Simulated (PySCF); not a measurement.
# F₂: single-point calculation

The run: single-point calculation of F₂, SMILES FF. Method and program: RI-MP2/def2-QZVPP, RHF (PySCF 2.14.0).

The geometry was optimised with PBE0-D4/def2-TZVP.

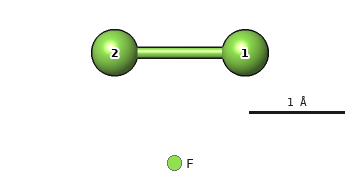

The structure as given in the input (ball-and-stick view, seen on its broad side; atoms are numbered from 1 in the order of the input). Bond lengths as drawn: F–F 1.38 Å.

## Input file (input.py)
```python
from pyscf import gto, mp

mol = gto.M(
    atom='''
F     -1.183568     0.356727    -0.570601
F      1.035969    -0.332991     0.593778
''',
    basis='def2-qzvpp',
    unit='bohr',
    max_memory=1860,
    verbose=3,
    spin=0,
)

calc0 = mol.RHF()
calc0 = calc0.density_fit(auxbasis='def2-universal-jkfit')
calc0.conv_tol = 1e-10
calc0.kernel()
if not calc0.converged:
    calc0 = calc0.newton().run(calc0.mo_coeff, calc0.mo_occ)

pt = mp.MP2(calc0, frozen=2).density_fit().run()
energy = pt.e_tot
print('E(%s) = %.9f' % ('RI-MP2', energy))
```

Hardware: 1 thread of Arm Neoverse V2, 24 GiB of memory available, shared host.

Launch command:
```bash
OMP_NUM_THREADS=1 python input.py
```

## Log
```
converged SCF energy = -198.776169438304
E(DFRMP2) = -199.340484780674  E_corr = -0.564315342369669
E(SCS-DFRMP2) = -199.329760992166  E_corr = -0.553591553861632
E(RI-MP2) = -199.340484781
```

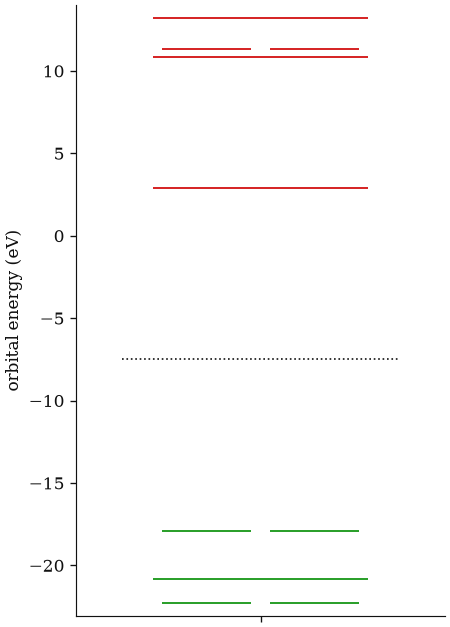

Orbital energies near the frontier (SCF reference); the dotted line parts filled from empty levels, and levels within 0.02 eV of each other stand side by side. Highest filled −17.93 eV, lowest empty 2.93 eV, 20.86 eV apart.

## Key numbers

```csv
quantity,value
outcome,converged
total energy,−199.340485 hartree
SCF energy,−198.776169 hartree
correlation energy,−0.564315 hartree
basis functions,114
HOMO of the SCF reference,−17.93 eV
LUMO of the SCF reference,2.93 eV
wall time,0.78 s
peak memory,0.14 GiB
```
